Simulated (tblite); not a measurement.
**C5H5NO2: molecular dynamics**

C5H5NO2 (1-cyanocyclopropanecarboxylic acid), SMILES N#CC1(C(=O)O)CC1, computed with GFN2-xTB Langevin dynamics, gas phase (tblite 0.8.0).

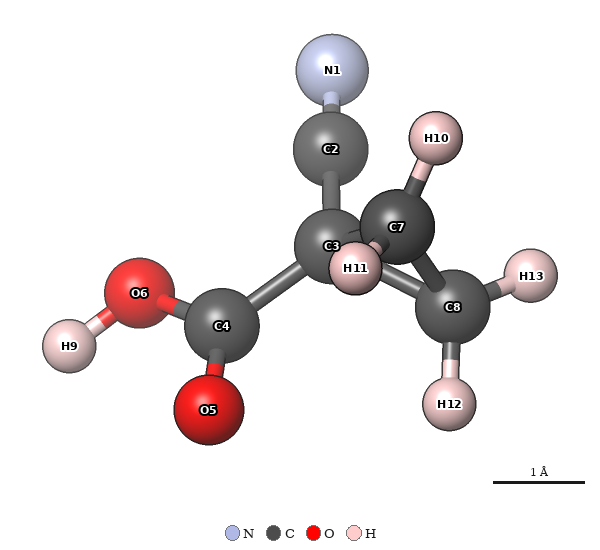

The starting structure (ball-and-stick view, seen at a tilt; atoms are numbered from 1 in the order of the input).

**The input**
```
{"job": {"dt": 1.5, "steps": 8000, "equilibration": 400, "friction": 0.005, "h_mass": 4.0, "temperature": 400, "xc": "GFN2-xTB", "basis": "xTB", "kind": "md"}, "charge": 0, "multiplicity": 1}
N      0.075308     2.822493     0.234754
C      0.038123     1.683280     0.138642
C     -0.042930     0.266091     0.030464
C      1.169292    -0.432624    -0.493409
O      1.241361    -1.620566    -0.661278
O      2.168890     0.412026    -0.752812
C     -1.391569    -0.351435    -0.312425
C     -0.869137    -0.485705     1.065746
H      2.944261    -0.065466    -1.088773
H     -2.205796     0.331362    -0.502983
H     -1.358970    -1.216305    -0.958040
H     -0.475942    -1.443333     1.372713
H     -1.310445     0.102125     1.856489
```

The first line tells a small driver script what to run in tblite; the rest is the geometry in Å.

Machine: 1 CPU thread, shared host.

Command:
```bash
OMP_NUM_THREADS=1 python <driver script> task.json out
```

**Output**
```
t/fs     T/K   E - E0/eV
     0.0    444.8     0.0000
   525.0    288.9     0.5066
  1050.0    346.2     0.4576
  1575.0    349.7     0.4475
  2100.0    380.8     0.5997
  2625.0    386.3     0.6333
  3150.0    409.9     0.5588
  3675.0    345.7     0.4457
  4200.0    239.5     0.5026
  4725.0    354.0     0.6206
  5250.0    637.4     0.4043
  5775.0    358.6     0.8873
  6300.0    514.0     0.4169
  6825.0    424.8     0.7712
  7350.0    469.0     0.5230
  7875.0    502.5     0.5947
  8400.0    490.1     0.7358
  8925.0    375.2     0.5516
  9450.0    379.0     0.6133
  9975.0    302.7     0.4972
 10500.0    431.4     0.4824
 11025.0    388.1     0.4488
 11550.0    470.9     0.5426
 12075.0    419.6     0.9595
 12600.0    344.9     0.7176
```

**Trajectory as extended XYZ (Å, eV, eV/Å), 8 of the 25 frames kept, from step=0 to step=8400**
```
13
Properties=species:S:1:pos:R:3:forces:R:3 step=0 time_fs=0.0 energy=-660.06297 temperature=444.8
N     0.0753    2.8225    0.2348   -0.0010   0.0000   0.0010
C     0.0381    1.6833    0.1386    0.0000  -0.0010   0.0010
C    -0.0429    0.2661    0.0305    0.0000   0.0000   0.0010
C     1.1693   -0.4326   -0.4934   -0.0010   0.0000   0.0010
O     1.2414   -1.6206   -0.6613    0.0000   0.0000   0.0020
O     2.1689    0.4120   -0.7528   -0.0010  -0.0020  -0.0010
C    -1.3916   -0.3514   -0.3124    0.0010   0.0010  -0.0010
C    -0.8691   -0.4857    1.0657    0.0000   0.0010   0.0000
H     2.9443   -0.0655   -1.0888    0.0000   0.0000  -0.0030
H    -2.2058    0.3314   -0.5030    0.0000   0.0010  -0.0010
H    -1.3590   -1.2163   -0.9580    0.0020   0.0000   0.0000
H    -0.4759   -1.4433    1.3727    0.0000   0.0000  -0.0010
H    -1.3104    0.1021    1.8565    0.0000  -0.0010   0.0010
13
Properties=species:S:1:pos:R:3:forces:R:3 step=1050 time_fs=1575.0 energy=-659.61551 temperature=349.7
N     0.8409    0.2147    2.0387   -0.0860  -0.3840  -0.9390
C     0.4234   -0.4737    1.2153    0.0050  -0.3670   0.8810
C    -0.3267   -1.4084    0.4198    0.7070  -0.1830  -0.3110
C     0.3209   -2.4194   -0.5035   -1.9810  -0.5130  -0.3410
O    -0.3490   -3.1418   -1.2335    1.5210   1.0250   1.0370
O     1.6123   -2.3832   -0.3359    1.0810  -0.0190   0.0690
C    -1.6072   -0.8580   -0.0742   -1.2590   2.2660   0.2970
C    -1.6754   -1.7928    1.0292    0.6430   0.1040   1.5680
H     2.1600   -3.0074   -0.8319   -0.2150  -0.2210  -0.2770
H    -1.8782    0.1953    0.0404    0.4070  -0.2200   0.1740
H    -1.9646   -1.2425   -0.9727   -0.3990  -0.5770  -1.4830
H    -2.1096   -2.7162    0.8122   -0.1520  -1.5010  -0.3960
H    -1.7509   -1.5816    2.0927   -0.2720   0.5890  -0.2790
13
Properties=species:S:1:pos:R:3:forces:R:3 step=2450 time_fs=3675.0 energy=-659.61729 temperature=345.7
N     0.0416    1.0202    2.7951    0.7640   1.5310   0.1540
C    -0.5769    0.0806    2.6863   -1.2090  -3.1740  -0.5700
C    -1.2971   -1.1928    2.5988   -1.1100   1.1120   0.1570
C    -0.7678   -2.4306    1.9031    0.3450  -0.1640  -0.1040
O    -1.3747   -3.4700    1.7011    0.7770   1.7790   0.3180
O     0.5254   -2.2337    1.5708   -0.7340   0.1030  -0.1110
C    -2.8703   -1.1747    2.5986    0.4020  -0.3810  -0.5490
C    -2.1475   -1.5339    3.8214    0.2760  -2.0140  -0.7460
H     0.8371   -2.9080    0.9587    0.1790  -0.3740   0.0100
H    -3.5530   -0.3305    2.5250    0.8030   0.1100   0.0130
H    -3.2005   -2.0272    2.0188   -0.3150   0.0550  -0.0380
H    -2.0671   -2.6237    3.9899   -0.2940   0.7150   0.4920
H    -2.1552   -0.9040    4.6540    0.1170   0.7010   0.9720
13
Properties=species:S:1:pos:R:3:forces:R:3 step=3500 time_fs=5250.0 energy=-659.65869 temperature=637.4
N     0.7757    0.5896    5.4239   -0.6460  -0.3660  -1.8060
C     0.4860    0.3827    4.3197    1.0160   0.1280   2.0470
C     0.2436    0.1965    2.9386    1.8830  -0.1300   0.4180
C     0.6535   -1.0390    2.2216   -0.1580   0.1130  -1.8040
O     0.4320   -1.1995    1.0371    0.0670   0.2200   0.5540
O     1.2377   -1.9408    2.9398    1.0570  -2.0240   0.7110
C     0.3176    1.4856    2.0685   -0.9320  -0.1490   0.9430
C    -0.9549    0.7340    2.3763   -1.9360   1.4990  -2.1320
H     1.4720   -2.7780    2.4226   -0.3820   1.2360   0.5660
H     0.4178    2.4694    2.5725    0.2470  -0.9830  -0.3740
H     0.7701    1.3718    1.0983   -0.0300   0.0450   0.0420
H    -1.4620    0.2208    1.5589    0.3580  -0.1330   0.1200
H    -1.6655    1.1970    3.0050   -0.5440   0.5440   0.7140
13
Properties=species:S:1:pos:R:3:forces:R:3 step=4900 time_fs=7350.0 energy=-659.54000 temperature=469.0
N     3.3817   -1.2284    3.7600    0.9890   1.2010   0.0190
C     2.6388   -2.0853    3.7887    0.0780   0.3910   0.0330
C     1.7694   -3.1446    3.8025   -1.9760  -3.4440  -0.5060
C     2.3336   -4.4010    3.0001   -0.9880   0.8440   0.8220
O     3.0206   -4.3057    2.0303    0.1500  -0.0140  -0.0580
O     1.9042   -5.5685    3.5132    0.2240  -0.0870  -0.4180
C     0.2181   -2.9739    3.7726   -0.6420  -0.0060  -1.9520
C     0.8395   -3.4533    4.9811    0.4240  -0.3400   0.1560
H     2.2040   -6.3561    2.9876   -0.1320   0.8780   0.3750
H    -0.3063   -2.0249    3.6581    0.8080   0.1860   0.3670
H    -0.3572   -3.6753    3.1694    0.4480  -0.2580  -0.0450
H     0.6470   -4.4563    5.3180    0.3240  -0.2060  -0.1370
H     0.8617   -2.7433    5.7445    0.2930   0.8560   1.3450
13
Properties=species:S:1:pos:R:3:forces:R:3 step=5950 time_fs=8925.0 energy=-659.51136 temperature=375.2
N     1.6728   -0.3701    1.5980    0.4540  -1.9940   1.5270
C     1.7155   -1.1956    2.4224   -0.5100   2.9300  -2.6610
C     1.4701   -1.9973    3.5301    0.1650  -0.6710   1.6120
C     2.7154   -2.5507    4.2197   -0.7490   0.6330  -0.2500
O     3.6539   -1.8568    4.4801    0.3190  -0.2930   0.1720
O     2.5695   -3.8371    4.5129   -0.5830   0.0730  -0.1680
C     0.1732   -2.7297    3.6860    0.2810   1.3790   0.7390
C     0.3509   -1.4230    4.4356   -0.1150  -0.7050  -2.0830
H     3.2272   -4.1756    5.1128    0.7640  -0.1870   0.3060
H    -0.5668   -2.6519    2.9582   -0.7310  -0.3540  -1.3910
H     0.2126   -3.6194    4.2524   -0.0500  -0.7340   0.3400
H     0.3289   -1.4670    5.4672    0.6070   0.0770   1.7430
H    -0.1610   -0.5602    4.0151    0.1490  -0.1540   0.1120
13
Properties=species:S:1:pos:R:3:forces:R:3 step=7350 time_fs=11025.0 energy=-659.61419 temperature=388.1
N     1.9713    0.6140    3.7900    0.2390   1.5530  -1.1170
C     1.8228   -0.3070    4.4262   -0.3720  -2.5380   1.5830
C     1.6315   -1.4382    5.3213   -0.2810   1.2250   0.1300
C     2.7264   -2.4892    5.3626   -1.6280   0.0200   1.6790
O     2.7825   -3.3685    6.1852    0.1240   0.2740  -0.1360
O     3.4833   -2.3407    4.3447    2.9600  -0.7480  -1.8900
C     0.2605   -2.0124    5.5802   -0.7470  -0.6220  -0.0820
C     0.8495   -1.0693    6.6131    0.5390  -2.1450  -0.6240
H     4.2704   -2.9951    4.2859   -1.4150   0.9410   0.2250
H    -0.6074   -1.6865    4.9417    1.0400  -0.0980   0.8530
H     0.2365   -3.1187    5.7290    0.1150   1.0700   0.1120
H     1.3158   -1.4057    7.5612   -0.6540   0.0080  -0.8160
H     0.3071   -0.1671    6.6474    0.0800   1.0590   0.0840
13
Properties=species:S:1:pos:R:3:forces:R:3 step=8400 time_fs=12600.0 energy=-659.34541 temperature=344.9
N     4.0939   -0.4586    3.5625   -1.0740  -1.0620   1.3840
C     3.4151   -1.0004    4.3379    3.2070   3.2430  -3.4100
C     2.5367   -1.6063    5.1631   -1.0540  -1.0480   2.5020
C     3.2637   -2.3870    6.2388   -1.9980  -1.9690  -0.1110
O     2.7917   -3.4496    6.6963    1.7510   2.8870  -0.7600
O     4.4446   -1.8238    6.5630   -1.4240  -1.5380   0.1620
C     1.2990   -2.0421    4.4688   -1.2850  -1.5140   1.9960
C     1.1503   -0.9591    5.5027    1.3580  -1.1600  -0.1820
H     4.7468   -2.5203    7.1605    0.9740   0.3040   0.4760
H     1.1728   -1.6950    3.5012   -0.0660   0.2000  -1.7260
H     0.9625   -3.0952    4.6641    0.1290   1.2470  -0.0610
H     0.7843   -1.2005    6.4942   -0.0030   0.1510  -0.2730
H     1.1359    0.0573    5.1692   -0.5170   0.2600   0.0030
```

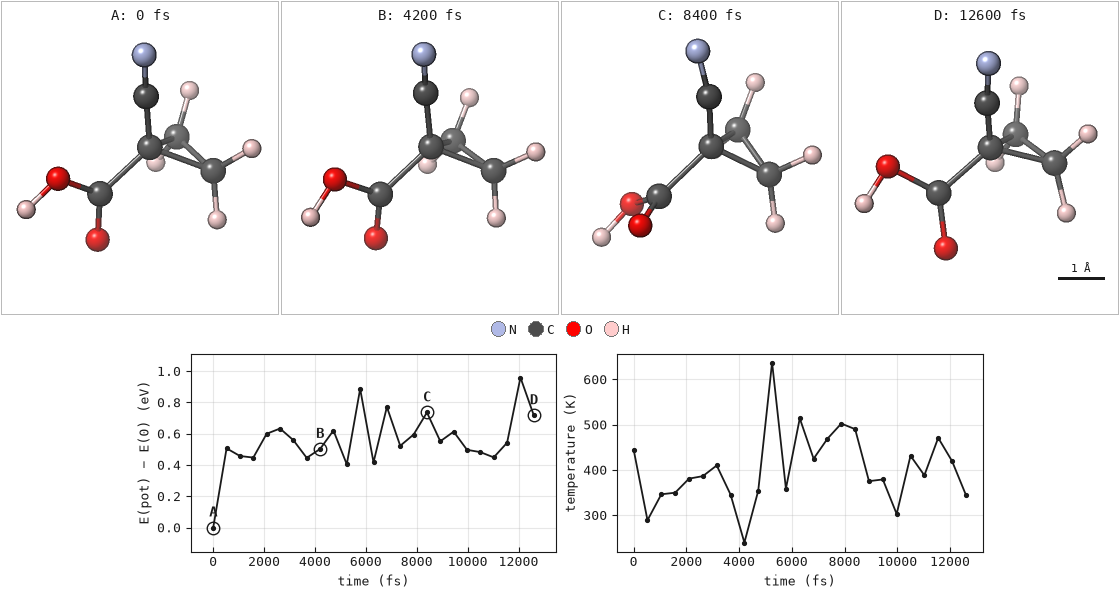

Frames of the molecular dynamics (ball-and-stick, seen at a tilt) above the curves, on which the letters mark them. The trajectory kept here has 25 frames over 12600 fs. The temperature starts at 445 K, ranges from 240 to 637 K and averages 424 K over the second half. The potential energy ends 0.718 eV above its first value. After an unweighted best fit of the last frame on the first, the root-mean-square displacement is 0.27 Å, and O5 has moved furthest (0.51 Å).

**Key numbers**

```json
{"quantity": "outcome", "value": "finished"}
{"quantity": "mean temperature over the second half", "value": "424 K"}
{"quantity": "trajectory", "value": "25 frames kept, 12600 fs"}
{"quantity": "wall time", "value": "37 s"}
{"quantity": "peak memory", "value": "0.53 GiB"}
```

Hardware: one thread of AMD EPYC 9B14. The machine was shared with other jobs.
